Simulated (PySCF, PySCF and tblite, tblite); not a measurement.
**C₄H₉NO: conformers and averaged spectra**

Aim: find the conformers of C₄H₉NO (`CCCC(N)=O`), weigh them, and average their properties.

Computed with tblite 0.8.0 (tight binding) and PySCF 2.14.0 (DFT, with response routines of our own); each step states its level. Atoms count from 0 throughout.

### 1 The molecule as given

15 atoms, charge 0, multiplicity 1; geometry from: MMFF94s geometry.

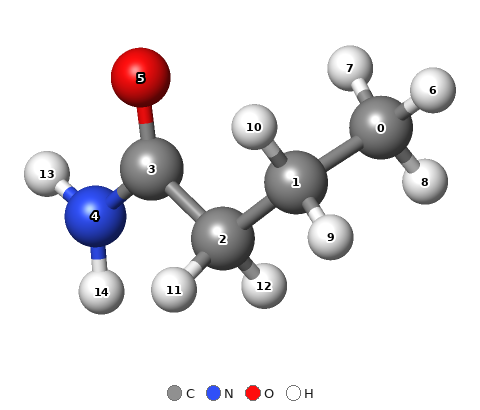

The starting geometry (carbon grey, nitrogen blue, oxygen red, hydrogen white), atoms numbered.

### 2 GFN2-xTB relaxation, conformer 1

Job settings and geometry (Å):

```
{"job": {"xc": "GFN2-xTB", "basis": "xTB", "kind": "relax"}, "charge": 0, "multiplicity": 1}
C      1.881100     0.498300    -0.542400
C      1.098400    -0.685100     0.003300
C     -0.352200    -0.695400    -0.413100
C     -1.201800     0.359900     0.282000
N     -2.460200     0.491800    -0.211300
O     -0.840000     1.016800     1.248000
H      2.923600     0.447900    -0.242200
H      1.473400     1.453100    -0.169400
H      1.842100     0.511500    -1.634500
H      1.574000    -1.609300    -0.347100
H      1.181500    -0.701000     1.104400
H     -0.804400    -1.671800    -0.178600
H     -0.448100    -0.545900    -1.490000
H     -3.065000     1.171000     0.216000
H     -2.806700    -0.033600    -1.000200
```

Launch:

```
> OMP_NUM_THREADS=1 python ens_run.py task.json out
```

The driver reads the study from task.json and runs its stages one after another.

Standard output:

```text
step      E/eV     max force
  0    -548.19689    1.098
  1    -548.21235    1.335
  2    -548.22298    0.226
  3    -548.22458    0.137
  4    -548.22610    0.119
  5    -548.22775    0.135
  6    -548.22879    0.145
  7    -548.22984    0.126
  8    -548.23070    0.077
  9    -548.23139    0.071
 10    -548.23194    0.071
 11    -548.23248    0.090
 12    -548.23295    0.075
 13    -548.23325    0.041
 14    -548.23340    0.027
 15    -548.23340    0.027
 16    -548.23346    0.024
 17    -548.23365    0.052
 18    -548.23372    0.033
 19    -548.23379    0.038
 20    -548.23393    0.035
 21    -548.23401    0.030
 22    -548.23414    0.035
 23    -548.23424    0.038
 24    -548.23433    0.027
 25    -548.23439    0.025
 26    -548.23444    0.022
 27    -548.23450    0.032
 28    -548.23457    0.039
 29    -548.23464    0.031
 30    -548.23469    0.016
 31    -548.23472    0.015
 32    -548.23475    0.017
 33    -548.23479    0.021
 34    -548.23483    0.019
 35    -548.23487    0.015
 36    -548.23489    0.010
 37    -548.23491    0.011
 38    -548.23494    0.014
 39    -548.23497    0.017
 40    -548.23501    0.018
 41    -548.23504    0.016
 42    -548.23508    0.017
 43    -548.23512    0.018
 44    -548.23516    0.023
 45    -548.23522    0.022
 46    -548.23526    0.015
 47    -548.23530    0.016
 48    -548.23533    0.016
 49    -548.23537    0.020
 50    -548.23543    0.021
 51    -548.23547    0.017
 52    -548.23551    0.013
 53    -548.23553    0.012
 54    -548.23556    0.012
 55    -548.23558    0.012
 56    -548.23560    0.011
 57    -548.23562    0.011
 58    -548.23564    0.010
 59    -548.23566    0.015
 60    -548.23570    0.018
 61    -548.23574    0.017
 62    -548.23579    0.025
 63    -548.23586    0.034
 64    -548.23595    0.034
 65    -548.23603    0.025
 66    -548.23610    0.023
 67    -548.23616    0.020
 68    -548.23624    0.027
 69    -548.23633    0.028
 70    -548.23641    0.021
 71    -548.23647    0.018
 72    -548.23652    0.020
 73    -548.23660    0.028
 74    -548.23671    0.035
 75    -548.23683    0.069
 76    -548.23697    0.033
 77    -548.23715    0.037
 78    -548.23733    0.035
 79    -548.23751    0.030
 80    -548.23758    0.044
 81    -548.23759    0.045
 82    -548.23765    0.015
 83    -548.23766    0.013
 84    -548.23772    0.012
 85    -548.23773    0.014
 86    -548.23775    0.011
 87    -548.23777    0.013
 88    -548.23779    0.014
 89    -548.23782    0.013
 90    -548.23784    0.010
 91    -548.23785    0.008
 92    -548.23786    0.006
 93    -548.23787    0.006
 94    -548.23788    0.010
 95    -548.23788    0.008
 96    -548.23789    0.005
 97    -548.23789    0.005
 98    -548.23790    0.005
 99    -548.23790    0.005
100    -548.23791    0.005
101    -548.23792    0.006
102    -548.23792    0.008
103    -548.23794    0.010
104    -548.23796    0.011
105    -548.23798    0.010
106    -548.23799    0.023
107    -548.23800    0.019
108    -548.23801    0.007
109    -548.23802    0.005
110    -548.23804    0.004
111    -548.23804    0.007
112    -548.23805    0.005
113    -548.23805    0.005
114    -548.23806    0.007
115    -548.23806    0.006
116    -548.23807    0.005
117    -548.23807    0.006
118    -548.23807    0.008
119    -548.23808    0.004
120    -548.23808    0.004
```

The energy fell by 0.041 eV, and the atoms moved 0.28 Å (root mean square).

GFN2-xTB relaxation, conformer 2:

Job settings and geometry (Å):

```
{"job": {"xc": "GFN2-xTB", "basis": "xTB", "kind": "relax"}, "charge": 0, "multiplicity": 1}
C      2.093900     0.388500    -0.361900
C      0.649600    -0.088300    -0.537900
C     -0.066500    -0.153400     0.812900
C     -1.480200    -0.670900     0.625800
N     -2.380100     0.213600     0.143300
O     -1.812500    -1.828400     0.899900
H      2.652800    -0.274900     0.290300
H      2.117100     1.402100     0.073900
H      2.595200     0.421000    -1.330400
H      0.122100     0.573000    -1.215300
H      0.655600    -1.088100    -0.994300
H     -0.127700     0.842900     1.267000
H      0.446700    -0.803900     1.522000
H     -3.325800    -0.102100    -0.003400
H     -2.144700     1.176900    -0.097100
```

Standard output:

```text
step      E/eV     max force
  0    -548.19158    1.859
  1    -548.20376    2.265
  2    -548.23289    0.204
  3    -548.23527    0.163
  4    -548.23809    0.131
  5    -548.23930    0.113
  6    -548.24028    0.064
  7    -548.24074    0.048
  8    -548.24109    0.049
  9    -548.24131    0.035
 10    -548.24131    0.035
 11    -548.24140    0.029
 12    -548.24157    0.059
 13    -548.24164    0.052
 14    -548.24175    0.059
 15    -548.24191    0.027
 16    -548.24198    0.025
 17    -548.24207    0.030
 18    -548.24214    0.033
 19    -548.24221    0.021
 20    -548.24226    0.015
 21    -548.24229    0.013
 22    -548.24231    0.014
 23    -548.24234    0.013
 24    -548.24236    0.010
 25    -548.24237    0.009
 26    -548.24238    0.009
 27    -548.24239    0.011
 28    -548.24241    0.009
 29    -548.24242    0.007
 30    -548.24243    0.007
 31    -548.24244    0.008
 32    -548.24245    0.011
 33    -548.24246    0.013
 34    -548.24248    0.014
 35    -548.24250    0.012
 36    -548.24252    0.010
 37    -548.24254    0.009
 38    -548.24255    0.008
 39    -548.24256    0.007
 40    -548.24257    0.006
 41    -548.24258    0.006
 42    -548.24258    0.006
 43    -548.24259    0.007
 44    -548.24259    0.007
 45    -548.24260    0.008
 46    -548.24261    0.007
 47    -548.24261    0.005
 48    -548.24261    0.006
 49    -548.24262    0.007
 50    -548.24263    0.009
 51    -548.24264    0.010
 52    -548.24265    0.010
 53    -548.24267    0.010
 54    -548.24268    0.011
 55    -548.24270    0.013
 56    -548.24272    0.013
 57    -548.24274    0.010
 58    -548.24276    0.011
 59    -548.24277    0.009
 60    -548.24278    0.009
 61    -548.24279    0.007
 62    -548.24279    0.007
 63    -548.24280    0.006
 64    -548.24281    0.008
 65    -548.24281    0.006
 66    -548.24282    0.005
 67    -548.24282    0.004
```

The energy fell by 0.051 eV, and the atoms moved 0.04 Å (root mean square).

GFN2-xTB relaxation, conformer 3:

Job settings and geometry (Å):

```
{"job": {"xc": "GFN2-xTB", "basis": "xTB", "kind": "relax"}, "charge": 0, "multiplicity": 1}
C      2.217000    -0.495400    -0.170400
C      1.021400     0.467200    -0.174900
C     -0.289400    -0.290400    -0.061900
C     -1.488700     0.657000    -0.068100
N     -2.694900     0.015300     0.036200
O     -1.426500     1.869200    -0.128800
H      2.237100    -1.083300     0.745900
H      3.153100     0.070700    -0.237400
H      2.160200    -1.181900    -1.019700
H      1.122300     1.157600     0.680700
H      1.043000     1.065400    -1.081500
H     -0.330600    -0.884600     0.857200
H     -0.413100    -0.972200    -0.902900
H     -2.786000    -0.987200     0.082800
H     -3.529400     0.600600     0.038900
```

Standard output:

```text
step      E/eV     max force
  0    -548.21348    0.791
  1    -548.23269    0.520
  2    -548.23655    0.351
  3    -548.23824    0.122
  4    -548.23891    0.086
  5    -548.23948    0.085
  6    -548.23989    0.056
  7    -548.24027    0.054
  8    -548.24057    0.043
  9    -548.24073    0.038
 10    -548.24073    0.038
 11    -548.24079    0.035
 12    -548.24095    0.035
 13    -548.24100    0.040
 14    -548.24105    0.031
 15    -548.24109    0.019
 16    -548.24112    0.016
 17    -548.24115    0.018
 18    -548.24118    0.015
 19    -548.24119    0.007
 20    -548.24120    0.006
 21    -548.24121    0.006
 22    -548.24121    0.004
 23    -548.24121    0.003
```

Relaxing gained 0.028 eV and moved the atoms by 0.02 Å on average (rms).

### 3 GFN2-xTB relaxation, conformer 4

Job settings and geometry (Å):

```
{"job": {"xc": "GFN2-xTB", "basis": "xTB", "kind": "relax"}, "charge": 0, "multiplicity": 1}
C     -1.633900     0.813200    -0.261500
C     -0.765200     0.244700     0.828100
C      0.053000    -0.973200     0.372700
C      1.108700    -0.593600    -0.645800
N      2.186000     0.058500    -0.122600
O      1.026500    -0.866500    -1.833400
H     -2.331500     0.062100    -0.651100
H     -1.038300     1.200600    -1.090400
H     -2.232500     1.643900     0.132300
H     -0.098300     1.024700     1.216500
H     -1.401900    -0.066200     1.673600
H     -0.616400    -1.729600    -0.073000
H      0.531200    -1.435300     1.240800
H      2.289900     0.291000     0.845100
H      2.918200     0.333800    -0.771500
```

Standard output:

```text
step      E/eV     max force
  0    -548.20552    0.993
  1    -548.22281    1.000
  2    -548.23040    0.246
  3    -548.23281    0.188
  4    -548.23463    0.092
  5    -548.23553    0.091
  6    -548.23612    0.086
  7    -548.23681    0.052
  8    -548.23720    0.048
  9    -548.23761    0.048
 10    -548.23812    0.070
 11    -548.23873    0.078
 12    -548.23923    0.055
 13    -548.23957    0.047
 14    -548.23984    0.037
 15    -548.23984    0.037
 16    -548.23997    0.032
 17    -548.24023    0.038
 18    -548.24030    0.049
 19    -548.24050    0.046
 20    -548.24063    0.048
 21    -548.24073    0.029
 22    -548.24088    0.044
 23    -548.24106    0.062
 24    -548.24124    0.049
 25    -548.24138    0.031
 26    -548.24154    0.033
 27    -548.24175    0.053
 28    -548.24200    0.060
 29    -548.24219    0.036
 30    -548.24230    0.025
 31    -548.24239    0.035
 32    -548.24251    0.054
 33    -548.24263    0.048
 34    -548.24270    0.023
 35    -548.24275    0.016
 36    -548.24279    0.021
 37    -548.24284    0.027
 38    -548.24288    0.019
 39    -548.24292    0.015
 40    -548.24294    0.012
 41    -548.24296    0.015
 42    -548.24298    0.012
 43    -548.24299    0.010
 44    -548.24300    0.010
 45    -548.24301    0.010
 46    -548.24303    0.012
 47    -548.24304    0.012
 48    -548.24306    0.012
 49    -548.24309    0.013
 50    -548.24311    0.012
 51    -548.24312    0.008
 52    -548.24313    0.005
 53    -548.24313    0.005
 54    -548.24313    0.005
 55    -548.24314    0.004
```

Gain 0.038 eV; displacement 0.06 Å root mean square.

### 4 DFT optimisation, start 1: PBE0-D3(BJ)/def2-SVP

Job settings and geometry (Å):

```
{"job": {"kind": "geom", "xc": "PBE0", "basis": "def2-SVP", "d3": "d3bj", "grid": 1, "maxiter": 40}, "charge": 0, "multiplicity": 1}
C      1.722147     0.550306    -0.605683
C      1.118823    -0.702435     0.017023
C     -0.365148    -0.837533    -0.323488
C     -1.190621     0.220568     0.390629
N     -2.248766     0.680214    -0.322321
O     -0.953752     0.620570     1.506825
H      2.777676     0.627944    -0.356890
H      1.215355     1.435950    -0.229880
H      1.625840     0.527907    -1.690083
H      1.653989    -1.585863    -0.337465
H      1.218016    -0.650472     1.102080
H     -0.731426    -1.810239     0.015837
H     -0.516373    -0.771447    -1.402323
H     -2.598974     1.603519    -0.126776
H     -2.721732     0.123873    -1.010765
```

Standard output:

```text
step      E/eV     max force
  0     -7817.91361   0.7294
  1     -7818.06171   0.6109
  2     -7818.11774   1.6403
  3     -7818.02701   3.5975
  4     -7818.13707   0.5621
  5     -7818.15420   0.6945
  6     -7818.16965   0.5926
  7     -7818.17571   0.4411
  8     -7818.17565   0.5828
  9     -7818.18226   0.2172
 10     -7818.18367   0.0913
 11     -7818.18409   0.0373
 12     -7818.18425   0.0686
 13     -7818.18431   0.0364
 14     -7818.18441   0.0275
 15     -7818.18452   0.0208
```

Run time: 2.1 min. Hardware: 1 thread of Intel Xeon Platinum 8259CL at 2.50GHz, shared host; peak memory 0.49 GiB.

The energy fell by 0.271 eV, and the atoms moved 0.18 Å (root mean square).

### 5 DFT optimisation, start 2: PBE0-D3(BJ)/def2-SVP

Job settings and geometry (Å):

```
{"job": {"kind": "geom", "xc": "PBE0", "basis": "def2-SVP", "d3": "d3bj", "grid": 1, "maxiter": 40}, "charge": 0, "multiplicity": 1}
C      2.079475     0.404405    -0.366556
C      0.655337    -0.112888    -0.526863
C     -0.081299    -0.152311     0.816213
C     -1.487956    -0.688926     0.627773
N     -2.368257     0.228274     0.157381
O     -1.809862    -1.833203     0.848938
H      2.645643    -0.237836     0.303739
H      2.077494     1.411576     0.045409
H      2.585819     0.427596    -1.328527
H      0.111700     0.527653    -1.225940
H      0.675851    -1.120073    -0.946908
H     -0.117870     0.848298     1.251399
H      0.448418    -0.815691     1.500265
H     -3.346789     0.114060     0.362278
H     -2.081281     1.006785    -0.407124
```

Standard output:

```text
step      E/eV     max force
  0     -7817.85232   0.8795
  1     -7817.99400   0.5751
  2     -7818.06395   1.0632
  3     -7817.94270   4.1068
  4     -7818.08700   0.7498
  5     -7818.09631   0.8793
  6     -7818.10755   0.4139
  7     -7818.10303   0.5217
  8     -7818.11163   0.0873
  9     -7818.11215   0.1109
 10     -7818.11254   0.0754
 11     -7818.11273   0.0567
 12     -7818.11291   0.0805
 13     -7818.11334   0.1319
 14     -7818.11401   0.0481
 15     -7818.11447   0.1631
 16     -7818.11463   0.0560
 17     -7818.11481   0.0525
 18     -7818.11500   0.1067
 19     -7818.11516   0.0934
 20     -7818.11573   0.0940
 21     -7818.11436   0.5286
 22     -7818.11571   0.2612
 23     -7818.11688   0.1089
 24     -7818.11791   0.1834
 25     -7818.11837   0.3048
 26     -7818.11943   0.1827
 27     -7818.12195   0.2557
 28     -7818.12265   0.5582
 29     -7818.12440   0.3328
 30     -7818.12745   0.1402
 31     -7818.12447   0.4684
 32     -7818.13026   0.1530
 33     -7818.13299   0.3633
 34     -7818.13520   0.2558
 35     -7818.13637   0.4194
 36     -7818.13989   0.1344
 37     -7818.14375   0.2157
 38     -7818.14393   0.4109
 39     -7818.14698   0.1468
 40     -7818.14772   0.3140
 41     -7818.15035   0.1682
 42     -7818.15092   0.2845
 43     -7818.14687   0.6581
 44     -7818.15292   0.1960
 45     -7818.15486   0.1012
 46     -7818.15585   0.1380
 47     -7818.15674   0.1379
 48     -7818.15767   0.1396
 49     -7818.15849   0.2102
 50     -7818.15825   0.3247
 51     -7818.15715   0.3397
 52     -7818.15905   0.0866
 53     -7818.15892   0.1515
 54     -7818.15930   0.1080
 55     -7818.15970   0.0737
 56     -7818.16007   0.1386
 57     -7818.16023   0.0491
 58     -7818.16045   0.0934
 59     -7818.16074   0.0566
 60     -7818.16104   0.0797
```

It took 7.9 min on 1 thread of Intel Xeon Platinum 8259CL at 2.50GHz, shared host; peak memory 0.49 GiB.

**What went wrong.** The run ended before it met its thresholds. Numbers from the part that failed are no properties of the molecule.

### 6 Shieldings, conformer 1: PBE0/pcSseg-1 in chloroform

Job settings and geometry (Å):

```
{"job": {"xc": "PBE0", "basis": "pcSseg-1", "solvent": "chloroform", "kind": "nmr", "pop": true}, "charge": 0, "multiplicity": 1}
C      1.722147     0.550306    -0.605683
C      1.118823    -0.702435     0.017023
C     -0.365148    -0.837533    -0.323488
C     -1.190621     0.220568     0.390629
N     -2.248766     0.680214    -0.322321
O     -0.953752     0.620570     1.506825
H      2.777676     0.627944    -0.356890
H      1.215355     1.435950    -0.229880
H      1.625840     0.527907    -1.690083
H      1.653989    -1.585863    -0.337465
H      1.218016    -0.650472     1.102080
H     -0.731426    -1.810239     0.015837
H     -0.516373    -0.771447    -1.402323
H     -2.861115     1.356561     0.103072
H     -2.469057     0.345959    -1.242600
```

Standard output:

```text
coarse grid: 12072 points
cycle   1  E = -287.3086565524  dE =  7.526e-01  |g| = 8.287e-01  |ddm| = 3.263e+00
cycle   2  E = -287.0139998065  dE =  2.947e-01  |g| = 1.495e+00  |ddm| = 1.971e+00
cycle   3  E = -287.4374368252  dE = -4.234e-01  |g| = 1.925e-01  |ddm| = 1.444e+00
cycle   4  E = -287.4449800595  dE = -7.543e-03  |g| = 5.155e-02  |ddm| = 1.580e-01
cycle   5  E = -287.4454862346  dE = -5.062e-04  |g| = 1.378e-02  |ddm| = 3.587e-02
cycle   6  E = -287.4455270034  dE = -4.077e-05  |g| = 3.761e-03  |ddm| = 1.189e-02
cycle   7  E = -287.4455298894  dE = -2.886e-06  |g| = 7.694e-04  |ddm| = 2.879e-03
final grid: 115384 points
cycle   8  E = -287.4887561178  dE = -2.291e-05  |g| = 1.219e-02  |ddm| = 2.434e-02
cycle   9  E = -287.4887025344  dE =  5.358e-05  |g| = 2.089e-02  |ddm| = 2.259e-02
cycle  10  E = -287.4887858013  dE = -8.327e-05  |g| = 2.243e-03  |ddm| = 1.516e-02
cycle  11  E = -287.4887868681  dE = -1.067e-06  |g| = 1.301e-04  |ddm| = 1.703e-03
cycle  12  E = -287.4887868714  dE = -3.280e-09  |g| = 6.985e-05  |ddm| = 1.879e-04
cycle  13  E = -287.4887868724  dE = -1.010e-09  |g| = 2.006e-05  |ddm| = 6.503e-05
cycle  14  E = -287.4887868725  dE = -8.095e-11  |g| = 5.034e-06  |ddm| = 1.636e-05
converged SCF energy = -287.4887868725

GIAO shielding tensors (ppm)
atom      isotropic    diamagn.    paramagn.     s11        s22        s33       span
  0 C      171.723     248.241     -76.518    157.296    169.790    188.082     30.785
  1 C      165.577     247.235     -81.658    160.514    163.506    172.712     12.198
  2 C      147.783     252.335    -104.552    133.115    143.901    166.332     33.218
  3 C       10.538     246.620    -236.082    -73.277      6.730     98.160    171.437
  4 N      142.199     322.735    -180.536     38.316    145.293    242.987    204.671
  5 O      -38.219     404.605    -442.824   -306.923   -166.400    358.667    665.590
  6 H       30.613      28.841       1.773     25.951     27.681     38.207     12.256
  7 H       30.752      31.186      -0.434     26.241     30.754     35.261      9.020
  8 H       31.068      30.348       0.720     27.067     28.967     37.169     10.103
  9 H       30.285      30.311      -0.026     25.235     28.594     37.027     11.792
 10 H       29.691      31.386      -1.695     25.845     27.991     35.238      9.394
 11 H       29.211      30.374      -1.162     24.985     27.830     34.818      9.833
 12 H       29.873      33.366      -3.494     26.089     30.131     33.398      7.309
 13 H       26.731      29.795      -3.064     22.031     22.854     35.308     13.277
 14 H       26.224      31.876      -5.652     21.841     25.065     31.767      9.926
```

Wall time 28 s (1 thread of Intel Xeon Platinum 8259CL at 2.50GHz, shared host); peak memory 0.84 GiB.

This run: HOMO -7.45 eV, LUMO 0.89 eV; dipole 4.48 D.

The fields below are evaluated on a grid from the run's orbitals.

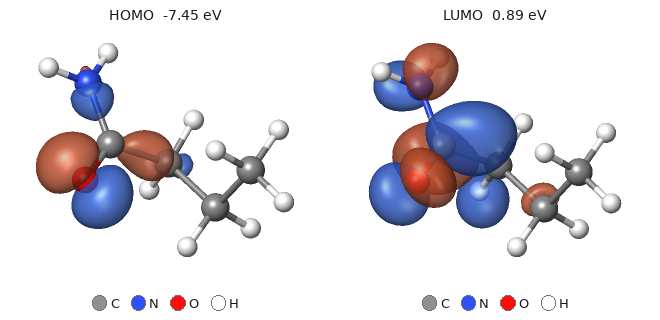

PBE0/pcSseg-1 orbitals near the gap, drawn at the value that encloses 70 % of each; the two colours are the two signs.

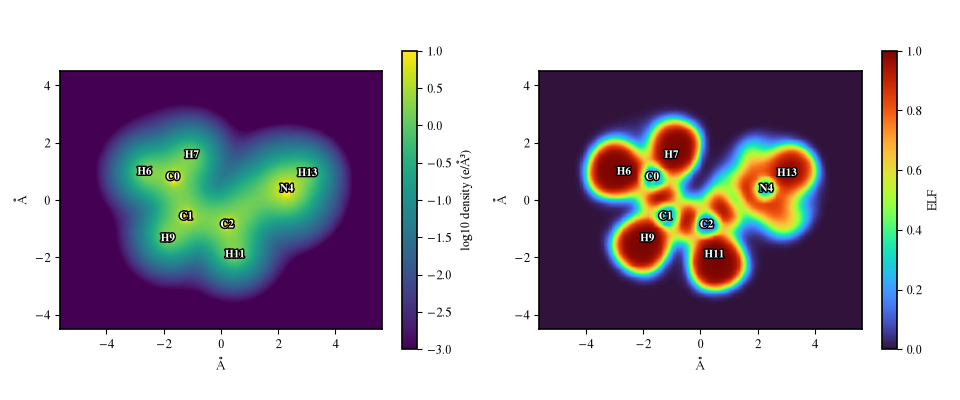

Density (left) and ELF (right) in a plane through or near 9 of the atoms.

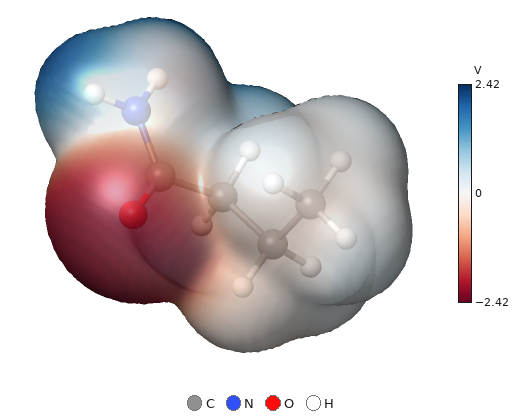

Electrostatic potential on the surface of density 0.002 e/bohr³; red is low, blue high. It runs from -2.37 V near O5 to 2.42 V near H14.

### 7 Single-point energy, conformer 1: B3LYP/def2-TZVP in chloroform

The job, as its differences from that of step 6:

```diff
@@ -1,2 +1,2 @@
-{"job": {"xc": "PBE0", "basis": "pcSseg-1", "solvent": "chloroform", "kind": "nmr", "pop": true}, "charge": 0, "multiplicity": 1}
+{"job": {"xc": "B3LYP", "basis": "def2-TZVP", "solvent": "chloroform", "kind": "sp"}, "charge": 0, "multiplicity": 1}
 C      1.722147     0.550306    -0.605683
```

Standard output:

```text
coarse grid: 12072 points
cycle   1  E = -287.8142824822  dE =  7.197e-01  |g| = 9.299e-01  |ddm| = 2.761e+00
cycle   2  E = -287.3413232404  dE =  4.730e-01  |g| = 1.805e+00  |ddm| = 4.972e+00
cycle   3  E = -287.9681855278  dE = -6.269e-01  |g| = 2.679e-01  |ddm| = 4.313e+00
cycle   4  E = -287.9823017956  dE = -1.412e-02  |g| = 7.808e-02  |ddm| = 2.156e-01
cycle   5  E = -287.9834517701  dE = -1.150e-03  |g| = 2.025e-02  |ddm| = 5.533e-02
cycle   6  E = -287.9835356001  dE = -8.383e-05  |g| = 6.039e-03  |ddm| = 1.838e-02
cycle   7  E = -287.9835433493  dE = -7.749e-06  |g| = 1.006e-03  |ddm| = 6.440e-03
final grid: 115384 points
cycle   8  E = -287.9751549029  dE = -6.546e-05  |g| = 7.934e-03  |ddm| = 6.780e-02
cycle   9  E = -287.9751364886  dE =  1.841e-05  |g| = 1.241e-02  |ddm| = 1.298e-02
cycle  10  E = -287.9751678263  dE = -3.134e-05  |g| = 2.357e-03  |ddm| = 9.738e-03
cycle  11  E = -287.9751688376  dE = -1.011e-06  |g| = 2.373e-04  |ddm| = 2.626e-03
cycle  12  E = -287.9751688488  dE = -1.124e-08  |g| = 7.621e-05  |ddm| = 2.823e-04
cycle  13  E = -287.9751688501  dE = -1.208e-09  |g| = 2.515e-05  |ddm| = 8.993e-05
cycle  14  E = -287.9751688502  dE = -1.387e-10  |g| = 5.670e-06  |ddm| = 2.076e-05
converged SCF energy = -287.9751688502
```

Wall time 20 s (1 thread of Intel Xeon Platinum 8259CL at 2.50GHz, shared host); peak memory 0.92 GiB.

This run: HOMO -7.21 eV, LUMO 0.51 eV; dipole 4.53 D.

(Continued in part 2 of 3.)
